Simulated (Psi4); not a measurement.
**Run report: GaH$_{2}$F, excited-state calculation**

The run: excited-state calculation of GaH$_{2}$F, SMILES [H][Ga]([H])[F]. Method and program: TDHF/heavy-aug-cc-pVTZ, RHF (Psi4 1.11).

The geometry comes from this level: GFN2-xTB.

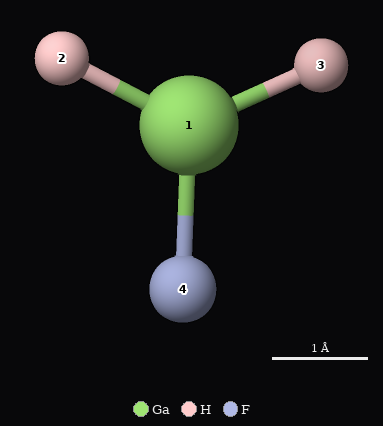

Fig. 1: The structure (ball-and-stick view, seen at a tilt; atoms are numbered from 1 in the order of the input). Sticks mark near contacts. Bond lengths as drawn: F–Ga 1.73 Å and Ga–H 1.54 Å.

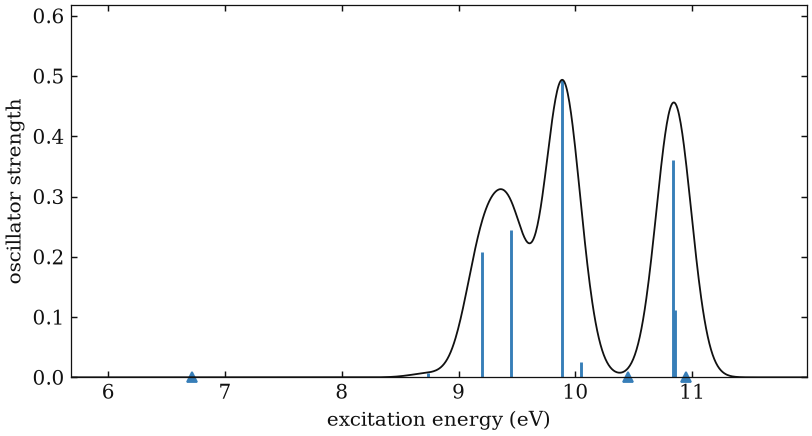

Fig. 2: Computed excitations as sticks (degenerate states added up, dark ones marked on the axis), with a Gaussian envelope of 0.35 eV full width at half maximum, scaled to the tallest. Of the 10 states the lowest lies at 6.72 eV (f = 0.000); the strongest line is at 9.89 eV, or 125 nm (f = 0.494).

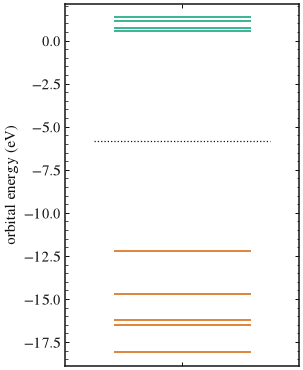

Fig. 3: Orbital energies near the frontier; the dotted line parts filled from empty levels, and levels within 0.02 eV of each other stand side by side. Highest filled −12.22 eV, lowest empty 0.53 eV, 12.75 eV apart.

The input and output of the run follow.

The input (fgah2.in):
```python
memory 1600 mb

molecule {
  Ga     0.051230     0.085260     0.000790
  H      1.586900    -0.059960     0.013870
  H     -0.797470     1.373580    -0.018980
  F     -0.840670    -1.398880     0.004310
}

set basis heavy-aug-cc-pVTZ
set reference rhf
set scf_type disk_df
set save_jk true
set print 2
set diis_max_vecs 20

from psi4.driver.procrouting.response.scf_response import tdscf_excitations
E, wfn = energy("hf", return_wfn=True)
states = tdscf_excitations(wfn, states=10, tda=False)
```

Run as:
```bash
psi4 -n 1 fgah2.in fgah2.out
```

What the program printed:
```
Psi4 1.11 release

   => Loading Basis Set <=

    Name: HEAVY-AUG-CC-PVTZ
    Role: ORBITAL
    Keyword: BASIS

         ---------------------------------------------------------
                                   SCF
                              RHF Reference
                        1 Threads,   1525 MiB Core
         ---------------------------------------------------------

  ==> Geometry <==

    Molecular point group: c1
    Full point group: C1

    Geometry (in Angstrom), charge = 0, multiplicity = 1:

       Center              X                  Y                   Z               Mass
    ------------   -----------------  -----------------  -----------------  -----------------
         GA           0.180702664775     0.300693323507    -0.000668582157    68.925573500000
         H            1.716372664775     0.155473323507     0.012411417843     1.007825032230
         H           -0.667997335225     1.589013323507    -0.020438582157     1.007825032230
         F           -0.711197335225    -1.183446676493     0.002851417843    18.998403162730

  Running in c1 symmetry.

  Rotational constants: A =      4.32140  B =      0.36030  C =      0.33257 [cm^-1]
  Rotational constants: A = 129552.35482  B =  10801.50923  C =   9970.23756 [MHz]
  Nuclear repulsion =  110.158828852668748

  Charge       = 0
  Multiplicity = 1
  Electrons    = 42
  Nalpha       = 21
  Nbeta        = 21

  ==> Algorithm <==

  SCF Algorithm Type is DISK_DF.
  DIIS enabled.
  MOM disabled.
  Fractional occupation disabled.
  Guess Type is SAD.
  Energy threshold   = 1.00e-06
  Density threshold  = 1.00e-06
  Integral threshold = 1.00e-12

  ==> Primary Basis <==

  -AO BASIS SET INFORMATION:
    Name                   = HEAVY-AUG-CC-PVTZ
    Blend                  = HEAVY-AUG-CC-PVTZ
    Total number of shells = 45
    Number of primitives   = 169
    Number of AO           = 154
    Number of SO           = 133
    Maximum AM             = 3
    Spherical Harmonics    = TRUE

  -Contraction Scheme:
    Atom   Type   All Primitives // Shells:
   ------ ------ --------------------------
       1    GA     75s 36p 10d 2f // 7s 6p 4d 2f
       2     H     5s 2p 1d // 3s 2p 1d
       3     H     5s 2p 1d // 3s 2p 1d
       4     F     19s 6p 3d 2f // 5s 4p 3d 2f

   => Loading Basis Set <=

    Name: (HEAVY-AUG-CC-PVTZ AUX)
    Role: JKFIT
    Keyword: DF_BASIS_SCF

  ==> Integral Setup <==

  ==> DiskDFJK: Density-Fitted J/K Matrices <==

    J tasked:                  Yes
    K tasked:                  Yes
    wK tasked:                  No
    Integrals threads:           1
    Memory [MiB]:             1144
    Algorithm:                Core
    Integral Cache:           NONE
    Schwarz Cutoff:          1E-12
    Fitting Condition:       1E-10

   => Auxiliary Basis Set <=

  -AO BASIS SET INFORMATION:
    Name                   = (HEAVY-AUG-CC-PVTZ AUX)
    Blend                  = HEAVY-AUG-CC-PVTZ-JKFIT
    Total number of shells = 108
    Number of primitives   = 116
    Number of AO           = 530
    Number of SO           = 412
    Maximum AM             = 4
    Spherical Harmonics    = TRUE

  -Contraction Scheme:
    Atom   Type   All Primitives // Shells:
   ------ ------ --------------------------
       1    GA     17s 15p 13d 12f 9g // 15s 14p 12d 11f 6g
       2     H     4s 3p 2d 1f // 4s 3p 2d 1f
       3     H     4s 3p 2d 1f // 4s 3p 2d 1f
       4     F     11s 8p 6d 3f 2g // 11s 8p 6d 3f 2g

  Minimum eigenvalue in the overlap matrix is 8.4047719987E-04.
  Reciprocal condition number of the overlap matrix is 1.5912707385E-04.
    Using symmetric orthogonalization.

  ==> Pre-Iterations <==

  SCF Guess: Superposition of Atomic Densities via on-the-fly atomic UHF (no occupation information).

   -------------------------
    Irrep   Nso     Nmo
   -------------------------
     A        133     133
   -------------------------
    Total     133     133
   -------------------------

  ==> Iterations <==

                           Total Energy        Delta E     RMS |[F,P]|

   @DF-RHF iter SAD: -2019.41817761837274   -2.01942e+03   0.00000e+00
   @DF-RHF iter   1: -2022.89199159899681   -3.47381e+00   1.47072e-02 ADIIS/DIIS
   @DF-RHF iter   2: -2023.43676143980269   -5.44770e-01   1.23896e-02 ADIIS/DIIS
   @DF-RHF iter   3: -2023.95445652125500   -5.17695e-01   8.15664e-04 ADIIS/DIIS
   @DF-RHF iter   4: -2023.95851906285930   -4.06254e-03   1.77864e-04 ADIIS/DIIS
   @DF-RHF iter   5: -2023.95870588846424   -1.86826e-04   6.29294e-05 DIIS
   @DF-RHF iter   6: -2023.95873981695581   -3.39285e-05   1.00534e-05 DIIS
   @DF-RHF iter   7: -2023.95874151753696   -1.70058e-06   2.24704e-06 DIIS
   @DF-RHF iter   8: -2023.95874163082044   -1.13283e-07   3.50313e-07 DIIS
  Energy and wave function converged.

  ==> Post-Iterations <==

    Orbital Energies [Eh]
    ---------------------

    Doubly Occupied:

       1A   -378.829752     2A    -48.181119     3A    -42.510480
       4A    -42.506698     5A    -42.506583     6A    -26.236026
       7A     -6.414749     8A     -4.511911     9A     -4.504741
      10A     -4.504010    11A     -1.522022    12A     -1.223831
      13A     -1.223389    14A     -1.219299    15A     -1.216734
      16A     -1.210906    17A     -0.665184    18A     -0.605797
      19A     -0.596671    20A     -0.540186    21A     -0.448982

    Virtual:

      22A      0.019507    23A      0.027490    24A      0.041333
      25A      0.049252    26A      0.080058    27A      0.093770
      28A      0.109826    29A      0.112135    30A      0.115331
      31A      0.116846    32A      0.138197    33A      0.178114
      34A      0.217685    35A      0.225150    36A      0.291328
      37A      0.307015    38A      0.309466    39A      0.349438
      40A      0.354563    41A      0.359886    42A      0.360297
      43A      0.371323    44A      0.377200    45A      0.379776
      46A      0.385376    47A      0.389455    48A      0.390698
      49A      0.484913    50A      0.494782    51A      0.531318
      52A      0.538460    53A      0.549818    54A      0.658397
      55A      0.778593    56A      0.782812    57A      1.009643
      58A      1.014691    59A      1.039968    60A      1.048876
      61A      1.062704    62A      1.067214    63A      1.094104
      64A      1.094833    65A      1.105765    66A      1.174589
      67A      1.218604    68A      1.222643    69A      1.275567
      70A      1.295588    71A      1.300181    72A      1.319273
      73A      1.353283    74A      1.381276    75A      1.390273
      76A      1.550242    77A      1.583412    78A      1.636559
      79A      1.674842    80A      1.737181    81A      1.787108
      82A      1.928675    83A      2.240238    84A      2.288305
      85A      2.302793    86A      2.531642    87A      2.878431
      88A      2.951331    89A      2.956698    90A      2.962103
      91A      2.970181    92A      3.030570    93A      3.070315
      94A      3.095909    95A      3.175454    96A      3.253720
      97A      3.272715    98A      3.360800    99A      3.438331
     100A      3.496137   101A      3.592397   102A      3.593823
     103A      3.716031   104A      3.779792   105A      3.870015
     106A      3.893808   107A      3.916741   108A      3.991269
     109A      4.150327   110A      4.253414   111A      4.269987
     112A      4.281779   113A      4.286527   114A      4.340243
     115A      4.627688   116A      4.798594   117A      5.002537
     118A      5.466014   119A      5.532220   120A      5.771012
     121A      8.891231   122A      8.905422   123A      8.956146
     124A      8.992432   125A      9.150355   126A      9.158993
     127A      9.226048   128A      9.424138   129A      9.440045
     130A      9.509512   131A      9.540488   132A      9.548255
     133A     13.676629

    Final Occupation by Irrep:
              A
    DOCC [    21 ]
    NA   [    21 ]
    NB   [    21 ]

  @DF-RHF Final Energy: -2023.95874163082044

   => Energetics <=

    Nuclear Repulsion Energy =            110.1588288526687478
    One-Electron Energy =               -3045.8771795982916046
    Two-Electron Energy =                 911.7596091148025153
    Total Energy =                      -2023.9587416308204411

Computation Completed

Properties will be evaluated at   0.000000,   0.000000,   0.000000 [a0]

Properties computed using the SCF density matrix

 Multipole Moments:

 ------------------------------------------------------------------------------------
     Multipole            Electronic (a.u.)      Nuclear  (a.u.)        Total (a.u.)
 ------------------------------------------------------------------------------------

 L = 1.  Multiply by 2.5417464519 to convert [e a0] to [Debye]
 Dipole X            :         -0.0141260            0.4712635            0.4571375
 Dipole Y            :         -0.0234099            0.7841600            0.7607500
 Dipole Z            :          0.0063627           -0.0058401            0.0005226
 Magnitude           :                                                    0.8875334

 ------------------------------------------------------------------------------------

	total time  =          5 seconds =       0.08 minutes

******************************************************************************************
**********                               WARNING                                **********
**********       The names of excited state variables changed between 1.5       **********
**********     and 1.6. For a quick solution, remove the symmetry specifier     **********
**********   from the variable name. For full details, see 'Notes on Psivars'   **********
**********                        in the documentation.                         **********
******************************************************************************************

         ---------------------------------------------------------
                         TDSCF excitation energies
         ---------------------------------------------------------

  ==> Options <==

     Residual threshold  : 1.0000e-04
     Initial guess       : denominators
     Reference           : RHF
     Solver type         : RPA (Hamiltonian)

  ==> Requested Excitations <==

      10 singlet states with A symmetry

  ==> Seeking the lowest 10 singlet states with A symmetry

                        Generalized Hamiltonian Solver

  ==> Options <==

    Max number of iterations        = 60
    Eigenvector tolerance           = 1.0000e-04
    Max number of expansion vectors = 2000

  => Iterations <=
                              Max[D[value]]     Max[|R|]   # vectors
  HamiltonianSolver iter   1:   4.18606e-01  1.93230e-01     40
  HamiltonianSolver iter   2:   1.27085e-02  6.43572e-02     60
  HamiltonianSolver iter   3:   1.75059e-03  5.09128e-02     80
  HamiltonianSolver iter   4:   6.00600e-04  2.53700e-02    100
  HamiltonianSolver iter   5:   3.60425e-03  1.14792e-01    120
  HamiltonianSolver iter   6:   3.37588e-03  2.14233e-02    140
  HamiltonianSolver iter   7:   7.17031e-05  4.91454e-03    154
  HamiltonianSolver iter   8:   2.54910e-06  1.07558e-03    160
  HamiltonianSolver iter   9:   9.68483e-08  2.44613e-04    164
  HamiltonianSolver iter  10:   4.62864e-09  9.19331e-05    166      Converged

******************************************************************************************
**********                               WARNING                                **********
**********  Length-gauge rotatory strengths are **NOT** gauge-origin invariant  **********
******************************************************************************************

                                    Excitation Energy         Total Energy        Oscillator Strength             Rotatory Strength
     #   Sym: GS->ES (Trans)        au              eV              au          au (length)    au (velocity)    au (length)    au (velocity)
    ---- -------------------- --------------- --------------- --------------- --------------- --------------- --------------- ---------------
     1        A->A (1 A)       0.24686         6.71749        -2023.71188      0.0000          0.0000         -0.0000         -0.0000
     2        A->A (1 A)       0.32103         8.73566        -2023.63771      0.0067          0.0069          0.0000          0.0000
     3        A->A (1 A)       0.33817         9.20196        -2023.62058      0.2081          0.2088          0.0000          0.0000
     4        A->A (1 A)       0.34725         9.44929        -2023.61149      0.2446          0.2445          0.0000          0.0000
     5        A->A (1 A)       0.36328         9.88530        -2023.59546      0.4939          0.4907          0.0000          0.0000
     6        A->A (1 A)       0.36931         10.04940       -2023.58943      0.0261          0.0271         -0.0000         -0.0000
     7        A->A (1 A)       0.38394         10.44748       -2023.57480      0.0000          0.0000         -0.0000         -0.0000
     8        A->A (1 A)       0.39832         10.83877       -2023.56042      0.3610          0.3618          0.0000          0.0000
     9        A->A (1 A)       0.39894         10.85558       -2023.55981      0.1120          0.1127         -0.0000         -0.0000
     10       A->A (1 A)       0.40216         10.94342       -2023.55658      0.0000          0.0000          0.0000          0.0000

Contributing excitations and de-excitations
Only contributions with abs(coeff) > 1.00e-01 will be printed:

Excited State    1 (1 A):   0.24686 au   184.57 nm f = 0.0000
  Sums of squares: Xssq =  1.001019e+00; Yssq =  1.019067e-03; Xssq - Yssq =  1.000000e+00
     21a  ->  22a     0.818440 (66.984%)
     21a  ->  26a    -0.545214 (29.726%)
     21a  ->  42a    -0.119852 ( 1.436%)

Excited State    2 (1 A):   0.32103 au   141.93 nm f = 0.0067
  Sums of squares: Xssq =  1.000780e+00; Yssq =  7.796051e-04; Xssq - Yssq =  1.000000e+00
     21a  ->  23a     0.186598 ( 3.482%)
     21a  ->  24a     0.709014 (50.270%)
     21a  ->  27a     0.162751 ( 2.649%)
     21a  ->  28a    -0.454416 (20.649%)
     21a  ->  32a    -0.373033 (13.915%)
     21a  ->  33a    -0.157241 ( 2.472%)
     21a  ->  35a    -0.135016 ( 1.823%)
     21a  ->  41a     0.103330 ( 1.068%)

Excited State    3 (1 A):   0.33817 au   134.74 nm f = 0.2081
  Sums of squares: Xssq =  1.000209e+00; Yssq =  2.090046e-04; Xssq - Yssq =  1.000000e+00
     20a  ->  25a    -0.139389 ( 1.943%)
     21a  ->  23a    -0.875519 (76.653%)
     21a  ->  27a    -0.203274 ( 4.132%)
     21a  ->  28a    -0.260301 ( 6.776%)
     21a  ->  32a    -0.123708 ( 1.530%)
     21a  ->  33a     0.132832 ( 1.764%)
     21a  ->  35a     0.186033 ( 3.461%)

Excited State    4 (1 A):   0.34725 au   131.21 nm f = 0.2446
  Sums of squares: Xssq =  1.003497e+00; Yssq =  3.496795e-03; Xssq - Yssq =  1.000000e+00
     20a  ->  22a     0.816375 (66.647%)
     20a  ->  26a    -0.499938 (24.994%)
     20a  ->  31a     0.128942 ( 1.663%)
     21a  ->  29a    -0.179282 ( 3.214%)

Excited State    5 (1 A):   0.36328 au   125.42 nm f = 0.4939
  Sums of squares: Xssq =  1.002630e+00; Yssq =  2.630493e-03; Xssq - Yssq =  1.000000e+00
     21a  ->  23a    -0.290099 ( 8.416%)
     21a  ->  27a     0.874672 (76.505%)
     21a  ->  28a     0.166832 ( 2.783%)
     21a  ->  33a     0.220939 ( 4.881%)
     21a  ->  35a    -0.214625 ( 4.606%)

Excited State    6 (1 A):   0.36931 au   123.37 nm f = 0.0261
  Sums of squares: Xssq =  1.000715e+00; Yssq =  7.150600e-04; Xssq - Yssq =  1.000000e+00
     20a  ->  23a    -0.177564 ( 3.153%)
     20a  ->  27a    -0.143507 ( 2.059%)
     21a  ->  25a    -0.937774 (87.942%)
     21a  ->  30a    -0.159663 ( 2.549%)
     21a  ->  34a    -0.155983 ( 2.433%)

Excited State    7 (1 A):   0.38394 au   118.67 nm f = 0.0000
  Sums of squares: Xssq =  1.000064e+00; Yssq =  6.427452e-05; Xssq - Yssq =  1.000000e+00
     21a  ->  22a    -0.560293 (31.393%)
     21a  ->  26a    -0.773029 (59.757%)
     21a  ->  31a     0.227451 ( 5.173%)
     21a  ->  42a    -0.135092 ( 1.825%)
     21a  ->  44a    -0.100581 ( 1.012%)

Excited State    8 (1 A):   0.39832 au   114.39 nm f = 0.3610
  Sums of squares: Xssq =  1.001548e+00; Yssq =  1.547821e-03; Xssq - Yssq =  1.000000e+00
     19a  ->  22a     0.397387 (15.792%)
     19a  ->  26a    -0.235084 ( 5.526%)
     19a  ->  31a     0.137848 ( 1.900%)
     20a  ->  24a     0.441303 (19.475%)
     20a  ->  27a     0.139196 ( 1.938%)
     20a  ->  28a    -0.221170 ( 4.892%)
     20a  ->  32a    -0.263607 ( 6.949%)
     20a  ->  35a    -0.102686 ( 1.054%)
     21a  ->  25a    -0.134091 ( 1.798%)
     21a  ->  30a     0.584787 (34.198%)
     21a  ->  34a    -0.141857 ( 2.012%)

Excited State    9 (1 A):   0.39894 au   114.21 nm f = 0.1120
  Sums of squares: Xssq =  1.000423e+00; Yssq =  4.228163e-04; Xssq - Yssq =  1.000000e+00
     20a  ->  26a    -0.178727 ( 3.194%)
     21a  ->  29a     0.951421 (90.520%)
     21a  ->  40a    -0.150777 ( 2.273%)

Excited State   10 (1 A):   0.40216 au   113.30 nm f = 0.0000
  Sums of squares: Xssq =  1.001010e+00; Yssq =  1.010182e-03; Xssq - Yssq =  1.000000e+00
     18a  ->  22a     0.700974 (49.136%)
     18a  ->  26a    -0.417875 (17.462%)
     18a  ->  31a     0.237823 ( 5.656%)
     18a  ->  37a     0.114392 ( 1.309%)
     21a  ->  26a    -0.118589 ( 1.406%)
     21a  ->  31a    -0.447598 (20.034%)

******************************************************************************************
**********                               WARNING                                **********
**********       The names of excited state variables changed between 1.5       **********
**********     and 1.6. For a quick solution, remove the symmetry specifier     **********
**********   from the variable name. For full details, see 'Notes on Psivars'   **********
**********                        in the documentation.                         **********
******************************************************************************************

    Psi4 run time: 0:00:16.31
```

Key numbers:

```json
{"quantity": "outcome", "value": "converged"}
{"quantity": "total energy", "value": "−2023.958742 hartree"}
{"quantity": "basis functions", "value": "133"}
{"quantity": "HOMO", "value": "−12.22 eV"}
{"quantity": "LUMO", "value": "0.53 eV"}
{"quantity": "dipole moment", "value": "2.26 D"}
{"quantity": "lowest excitation", "value": "6.72 eV"}
{"quantity": "hardware", "value": "1 thread of Intel Xeon @ 2.50GHz (Skylake/Cascade Lake), 16 GiB of memory available, shared host"}
{"quantity": "wall time", "value": "18 s"}
{"quantity": "peak memory", "value": "0.83 GiB"}
```

Settings chosen away from the usual ones: print set to 2; diis_max_vecs set to 20.
